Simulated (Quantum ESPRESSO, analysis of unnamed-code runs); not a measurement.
# Vibrations at O_Si (A centre) in Si (Fd-3m) from displaced atoms (Quantum ESPRESSO)

Aim: the highest vibrational modes at O_Si (A centre) in Si (Fd-3m), charge 0, from forces under small displacements. Model: a cell of 64 host atoms with 1 Si taken out and 1 O put in.

Main program and level: Quantum ESPRESSO 7.5; Quantum ESPRESSO plane-wave DFT, PBE, JTH 2.0 PBE potentials; relaxation and finite-displacement force constants of a defect supercell.

## (1) The structure

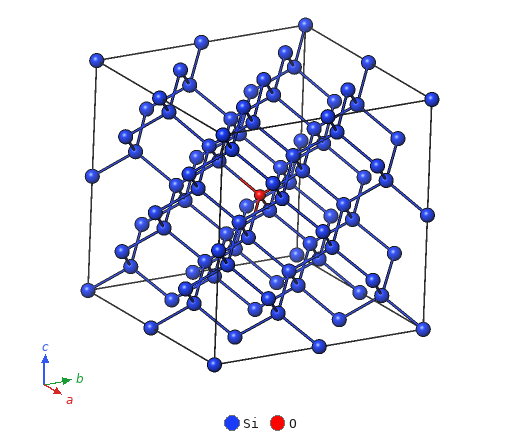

Start, viewed slightly off an axis; silicon blue, oxygen red. Bonds to atoms that aren't drawn are left out. Some periodic images of atoms are drawn too.

The cell holds 64 atoms: 63 Si and 1 O. Its edges and angles: a = 10.939 Å, b = 10.939 Å, c = 10.939 Å, α = 90.0°, β = 90.0°, γ = 90.0°. It derives from Si. Nearest the centre at fractional (0.500, 0.500, 0.500): O57 at 0.01 Å, Si61 at 2.37 Å, Si16 at 2.38 Å, Si23 at 2.38 Å, Si38 at 2.38 Å, Si58 at 3.86 Å, Si12 at 3.86 Å, Si60 at 3.87 Å.

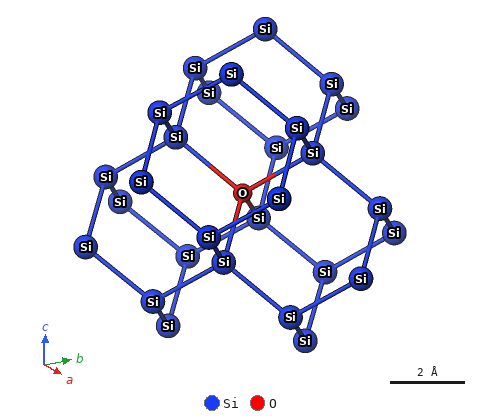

The atoms within 5 Å of the centre.

The host's cell was relaxed beforehand at this level; the supercell's shortest repeat is 10.9 Å, and it is sampled at the zone centre.

## (2) Relaxation

Harmonic modes want a structure without forces; the start is slightly displaced and has no symmetry.

File pw.in:

```
&CONTROL
  calculation = 'relax'
  prefix = 'pwscf'
  outdir = './tmp'
  pseudo_dir = './pseudo'
  tprnfor = .true.
  disk_io = 'low'
  nstep = 90
  forc_conv_thr = 0.00047
  etot_conv_thr = 0.0001
/
&SYSTEM
  ibrav = 0
  nat = 64
  ntyp = 2
  ecutwfc = 36
  ecutrho = 216
  nbnd = 137
  occupations = 'smearing'
  smearing = 'fd'
  degauss = 0.00073499
  nosym = .true.
/
&ELECTRONS
  conv_thr = 6d-08
  electron_maxstep = 100
  mixing_beta = 0.5
/
&IONS
  ion_dynamics = 'bfgs'
/
ATOMIC_SPECIES
Si    28.0850 Si.GGA_PBE-JTH.UPF
O     15.9990 O.GGA_PBE-JTH.UPF
CELL_PARAMETERS angstrom
  10.9388173439    0.0000000000    0.0000000000
   0.0000000000   10.9388173439    0.0000000000
   0.0000000000    0.0000000000   10.9388173439
ATOMIC_POSITIONS crystal
Si     0.0000016869    0.0004096588   -0.0003759152
Si    -0.0012212360    0.2493765266    0.2486401914
Si     0.2500824727    0.0018377881    0.2493250552
Si     0.2491491655    0.2506717025    0.0004893861
Si     0.1251445507    0.1237240832    0.1249598880
Si     0.1259534438    0.3731567278    0.3743724882
Si     0.3723929228    0.1232317041    0.3724744961
Si     0.3746776281    0.3732619970    0.1253719749
Si     0.0002149470   -0.0002563316    0.4965488595
Si    -0.0007386899    0.2499334924    0.7501553765
Si     0.2479017808   -0.0006551256    0.7486581926
Si     0.2488908711    0.2514547715    0.4988926572
Si     0.1249554042    0.1262127315    0.6241997301
Si     0.1248468272    0.3751514754    0.8750874616
Si     0.3733201258    0.1251044083    0.8768633048
Si     0.3728784571    0.3761784400    0.6251636658
Si    -0.0008796249    0.5027430980    0.0010452589
Si    -0.0016445410    0.7501021814    0.2507907933
Si     0.2497411300    0.5009364499    0.2499087872
Si     0.2509149722    0.7519725934   -0.0009265109
Si     0.1252785565    0.6243646833    0.1251745185
Si     0.1233720436    0.8742056249    0.3747309636
Si     0.3762324420    0.6265704010    0.3731850948
Si     0.3739103360    0.8758870750    0.1222678676
Si    -0.0006351279    0.4998665940    0.5017236986
Si     0.0009453543    0.7495513042    0.7494945854
Si     0.2496569162    0.5020891601    0.7494130651
Si     0.2495835742    0.7504834925    0.4998343919
Si     0.1247294714    0.6234723205    0.6249842010
Si     0.1243917333    0.8765990684    0.8758955564
Si     0.3749668927    0.6259165264    0.8745339493
Si     0.3764427424    0.8749925958    0.6257999709
Si     0.4982298453    0.0004753897   -0.0023149725
Si     0.4972090279    0.2495824820    0.2487659622
Si     0.7502249596    0.0030781526    0.2488594884
Si     0.7491444090    0.2502816629    0.0006760511
Si     0.6247581008    0.1247176153    0.1259632617
Si     0.6257129303    0.3735825582    0.3748914216
Si     0.8750483876    0.1235540238    0.3753563079
Si     0.8738235157    0.3763329595    0.1252643054
Si     0.5001224627   -0.0008104556    0.4998373547
Si     0.4972605636    0.2484485423    0.7504975489
Si     0.7470811739    0.0011609233    0.7476056418
Si     0.7510376878    0.2488406009    0.5010682020
Si     0.6251795686    0.1228925945    0.6267129120
Si     0.6269769603    0.3749097641    0.8746243886
Si     0.8747807803    0.1236628093    0.8765064518
Si     0.8742555522    0.3749298045    0.6239121817
Si     0.4991414889    0.4982479022    0.0017237732
Si     0.4997887053    0.7513245330    0.2500182715
Si     0.7490477898    0.4995520285    0.2492317757
Si     0.7500109140    0.7494854103   -0.0004112717
Si     0.6231096110    0.6238936017    0.1272681486
Si     0.6240795624    0.8735545598    0.3754625633
Si     0.8769297409    0.6230061497    0.3747140616
Si     0.8741332895    0.8725851784    0.1260077781
O      0.4999678522    0.5000979656    0.4989683828
Si     0.5006236289    0.7492604813    0.7498040421
Si     0.7484802825    0.4983324028    0.7518313660
Si     0.7493046259    0.7503999706    0.4999536644
Si     0.6243950737    0.6243034517    0.6258640092
Si     0.6245860600    0.8747923309    0.8750304716
Si     0.8766133028    0.6259331598    0.8755246457
Si     0.8742271952    0.8731049569    0.6263020557
K_POINTS gamma
```

Started as:

```
OMP_NUM_THREADS=1 mpirun -n 4 pw.x -in pw.in > pw.out
```

Log:

```text
[shortened: banners, details of potentials and solvers, and blank lines are left out]
     file Si.GGA_PBE-JTH.UPF: wavefunction(s)  0S 0P renormalized
     file O.GGA_PBE-JTH.UPF: wavefunction(s)  0S 2P 0P renormalized
     gamma-point specific algorithms are used
     bravais-lattice index     =            0
     lattice parameter (alat)  =      20.6714  a.u.
     unit-cell volume          =    8832.9895 (a.u.)^3
     number of atoms/cell      =           64
     number of atomic types    =            2
     number of electrons       =       258.00
     number of Kohn-Sham states=          137
     kinetic-energy cutoff     =      36.0000  Ry
     charge density cutoff     =     216.0000  Ry
     scf convergence threshold =      6.0E-08
     mixing beta               =       0.5000
     number of iterations used =            8  plain     mixing
     energy convergence thresh.=      1.0E-04
     force convergence thresh. =      4.7E-04
     Exchange-correlation= SLA PW PBX PBC
                           (   1   4   3   4   0   0   0)
     nstep                     =           90
     crystal axes: (cart. coord. in units of alat)
               a(1) = (   1.000000   0.000000   0.000000 )
               a(2) = (   0.000000   1.000000   0.000000 )
               a(3) = (   0.000000   0.000000   1.000000 )
     PseudoPot. # 1 for Si read from file:
     Si.GGA_PBE-JTH.UPF
     Pseudo is Projector augmented-wave + core cor, Zval =  4.0
     Shape of augmentation charge: BESSEL
     PseudoPot. # 2 for O  read from file:
     O.GGA_PBE-JTH.UPF
     Pseudo is Projector augmented-wave + core cor, Zval =  6.0
     Shape of augmentation charge: SINC**2
     atomic species   valence    mass     pseudopotential
     Si                4.00    28.08500     Si( 1.00)
     O                 6.00    15.99900     O ( 1.00)
     No symmetry found
     site n.     atom                  positions (alat units)
         1        Si     tau(   1) = (   0.0000017   0.0004097  -0.0003759  )
         2        Si     tau(   2) = (  -0.0012212   0.2493765   0.2486402  )
         3        Si     tau(   3) = (   0.2500825   0.0018378   0.2493251  )
         4        Si     tau(   4) = (   0.2491492   0.2506717   0.0004894  )
[...]
number of k points=     1  Fermi-Dirac smearing, width (Ry)=  0.0007
                       cart. coord. in units 2pi/alat
        k(    1) = (   0.0000000   0.0000000   0.0000000), wk =   2.0000000
     Dense  grid:   236689 G-vectors     FFT dimensions: ( 100, 100, 100)
     Smooth grid:   128972 G-vectors     FFT dimensions: (  80,  80,  80)
     Check: negative core charge=   -0.000010
     starting charge     257.9648, renormalised to     258.0000
     Checking if some PAW data can be deallocated...
     Self-consistent Calculation
     iteration #  1     ecut=    36.00 Ry     beta= 0.50
     total energy              =   -2984.83616755 Ry
     estimated scf accuracy    <       2.28106144 Ry
     iteration #  2     ecut=    36.00 Ry     beta= 0.50
     total energy              =   -2984.37402181 Ry
     estimated scf accuracy    <       2.42904240 Ry
     iteration #  3     ecut=    36.00 Ry     beta= 0.50
     total energy              =   -2984.76068750 Ry
     estimated scf accuracy    <       1.07562714 Ry
[...]
estimated scf accuracy    <       0.00021382 Ry
     iteration #  9     ecut=    36.00 Ry     beta= 0.50
     total energy              =   -2984.83693002 Ry
     estimated scf accuracy    <       0.00004400 Ry
     iteration # 10     ecut=    36.00 Ry     beta= 0.50
     total energy              =   -2984.83695892 Ry
     estimated scf accuracy    <       0.00001279 Ry
[... 657 further cycles ...]
     iteration #  9     ecut=    36.00 Ry     beta= 0.50
     End of self-consistent calculation
          k = 0.0000 0.0000 0.0000 ( 16116 PWs)   bands (ev):
   -14.1025  -5.8035  -4.8493  -4.8168  -4.7939  -4.7887  -4.7666  -4.5880
    -4.2615  -3.8924  -3.8730  -3.8659  -3.8649  -3.8589  -3.8414  -3.8404
    -3.8185  -3.8089  -3.7920  -3.6677  -3.6353  -3.5836  -3.5272  -2.7620
    -2.7354  -1.8060  -1.7975  -1.7720  -1.7570  -1.7560  -1.7203  -1.6746
[...]
7.0540
     the Fermi energy is     6.3198 ev
!    total energy              =   -2984.95060871 Ry
     total all-electron energy =     -2984.950609 Ry
     estimated scf accuracy    <          2.3E-10 Ry
     smearing contrib. (-TS)   =      -0.00000000 Ry
     internal energy E=F+TS    =   -2984.95060871 Ry
     The total energy is F=E-TS. E is the sum of the following terms:
     one-electron contribution =     143.29757727 Ry
     hartree contribution      =      54.43319352 Ry
     xc contribution           =    -298.28243648 Ry
     ewald contribution        =    -537.22693553 Ry
     one-center paw contrib.   =   -2347.17200749 Ry
     convergence has been achieved in   9 iterations
     Forces acting on atoms (cartesian axes, Ry/au):
     atom    1 type  1   force =    -0.00052695   -0.00006139    0.00048062
     atom    2 type  1   force =     0.00000586    0.00003905   -0.00005093
     atom    3 type  1   force =     0.00006601   -0.00025319    0.00011343
     atom    4 type  1   force =     0.00002332   -0.00016185   -0.00006717
[...]
Total force =     0.002377     Total SCF correction =     0.000026
     Energy error            =      1.2E-05 Ry
     Gradient error          =      5.3E-04 Ry/Bohr
     number of scf cycles    =  67
     number of bfgs steps    =  66
     energy             old  =   -2984.9505967453 Ry
     energy             new  =   -2984.9506087143 Ry
     CASE: energy            _new < energy            _old
     new trust radius        =       0.0046135087 bohr
     new conv_thr            =       0.0000000006 Ry
ATOMIC_POSITIONS (crystal)
Si              -0.0011951492       -0.0001923955       -0.0001475706
Si              -0.0025625256        0.2499009721        0.2499160547
Si               0.2499289930        0.0019253476        0.2505498987
Si               0.2500382733        0.2507140837        0.0018093377
[...]
Check: negative core charge=   -0.000010
     Self-consistent Calculation
     iteration #  1     ecut=    36.00 Ry     beta= 0.50
     total energy              =   -2984.95061723 Ry
     estimated scf accuracy    <       0.00000544 Ry
     iteration #  2     ecut=    36.00 Ry     beta= 0.50
     total energy              =   -2984.95061716 Ry
     estimated scf accuracy    <       0.00000358 Ry
     iteration #  3     ecut=    36.00 Ry     beta= 0.50
     total energy              =   -2984.95061777 Ry
     estimated scf accuracy    <       0.00000254 Ry
[...]
estimated scf accuracy    <       0.00000005 Ry
     iteration #  7     ecut=    36.00 Ry     beta= 0.50
     total energy              =   -2984.95061818 Ry
     estimated scf accuracy    <          1.6E-09 Ry
     iteration #  8     ecut=    36.00 Ry     beta= 0.50
     total energy              =   -2984.95061819 Ry
     estimated scf accuracy    <          1.3E-09 Ry
     iteration #  9     ecut=    36.00 Ry     beta= 0.50
     End of self-consistent calculation
          k = 0.0000 0.0000 0.0000 ( 16116 PWs)   bands (ev):
   -14.1009  -5.8034  -4.8490  -4.8171  -4.7939  -4.7886  -4.7664  -4.5881
    -4.2617  -3.8927  -3.8729  -3.8655  -3.8649  -3.8587  -3.8413  -3.8411
    -3.8185  -3.8082  -3.7922  -3.6676  -3.6353  -3.5835  -3.5271  -2.7621
    -2.7352  -1.8060  -1.7974  -1.7719  -1.7570  -1.7560  -1.7203  -1.6750
[...]
7.0542
     the Fermi energy is     6.3200 ev
!    total energy              =   -2984.95061819 Ry
     total all-electron energy =     -2984.950618 Ry
     estimated scf accuracy    <          3.3E-10 Ry
     smearing contrib. (-TS)   =      -0.00000000 Ry
     internal energy E=F+TS    =   -2984.95061819 Ry
     The total energy is F=E-TS. E is the sum of the following terms:
     one-electron contribution =     143.29342160 Ry
     hartree contribution      =      54.43554444 Ry
     xc contribution           =    -298.28211440 Ry
     ewald contribution        =    -537.22549864 Ry
     one-center paw contrib.   =   -2347.17197119 Ry
     convergence has been achieved in   9 iterations
     Forces acting on atoms (cartesian axes, Ry/au):
     atom    1 type  1   force =    -0.00036978   -0.00005709    0.00043205
     atom    2 type  1   force =    -0.00000625    0.00001206   -0.00001829
     atom    3 type  1   force =     0.00006572   -0.00022482   -0.00003102
     atom    4 type  1   force =     0.00009306   -0.00016672    0.00004053
[...]
Total force =     0.002025     Total SCF correction =     0.000034
     Energy error            =      9.5E-06 Ry
     Gradient error          =      4.3E-04 Ry/Bohr
     bfgs converged in  68 scf cycles and  67 bfgs steps
     (criteria: energy <  1.0E-04 Ry, force <  4.7E-04 Ry/Bohr)
     End of BFGS Geometry Optimization
     Final energy             =   -2984.9506181873 Ry
Begin final coordinates
ATOMIC_POSITIONS (crystal)
Si              -0.0011951492       -0.0001923955       -0.0001475706
Si              -0.0025625256        0.2499009721        0.2499160547
Si               0.2499289930        0.0019253476        0.2505498987
Si               0.2500382733        0.2507140837        0.0018093377
[...]
End final coordinates
   JOB DONE.
```

It took 34 min on 4 MPI ranks of Arm Neoverse V1, shared host; peak memory 1.3 GiB; 2.3 h of CPU time.

[end of part 1 of 2]

[Logs are printed without paths, hosts, clocks, repeated set-up lines and the standing remarks that a program may print on its own settings, such as how far it seeks lower states.]

[Hosts, paths, dates, database ids (printed as entryN), source tags and the programs' standing remarks are cut or masked in the printed files.]
